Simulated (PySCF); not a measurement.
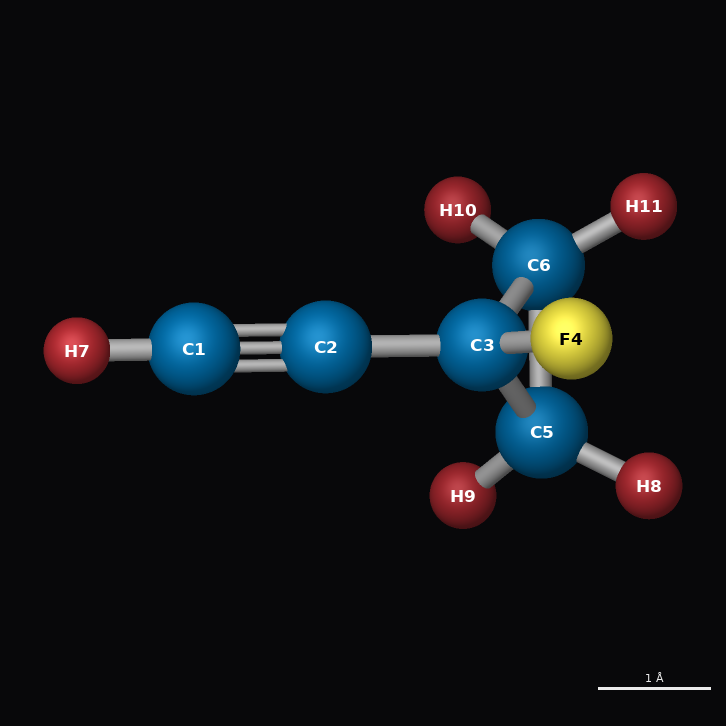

Numbered structure. The geometry was computed by an optimisation with PBE0-D3(BJ)/def2-SVP. No frequency run is at hand to confirm it as a minimum.

Give the bond lengths.

```tsv
bond	length (Å)	order
C1–C2	1.211	triple
C1–H7	1.075	single
C2–C3	1.441	single
C3–F4	1.363	single
C3–C5	1.499	single
C3–C6	1.499	single
C5–C6	1.502	single
C5–H8	1.093	single
C5–H9	1.092	single
C6–H10	1.092	single
C6–H11	1.093	single
```

Time and hardware: the PBE0-D3(BJ)/def2-SVP geometry optimisation behind this (11 atoms in its input) took 26 s (wall time) on one thread of Arm Neoverse V2, with a peak memory of 0.45 GiB. The host was shared, so the time is rough.
